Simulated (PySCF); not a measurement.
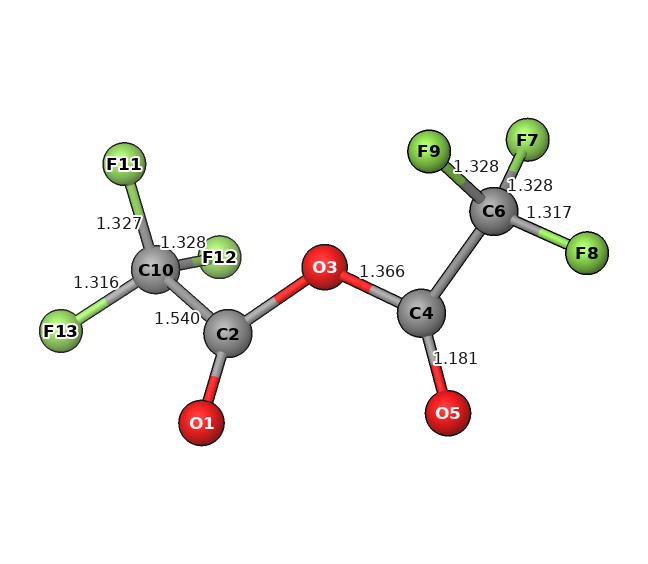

The numbers beside the sticks are distances in Å. Sticks don't show bond order. The geometry was computed by an optimisation with PBE0-D3(BJ)/def2-SVP. No frequency run is at hand to confirm it as a minimum.

### Assign a bond order to each marked bond.

C2–C10 single; O3–C4 single; C4–O5 double; C6–F7 single; C6–F8 single; C6–F9 single; C10–F11 single; C10–F12 single; C10–F13 single.

### Give the structure as SMILES.

O=C(OC(=O)C(F)(F)F)C(F)(F)F

Time and hardware: the PBE0-D3(BJ)/def2-SVP geometry optimisation behind this (13 atoms in its input) needed 5.1 min on one thread of Intel Xeon Platinum 8375C, with a peak memory of 0.85 GiB. The host was shared with other jobs.
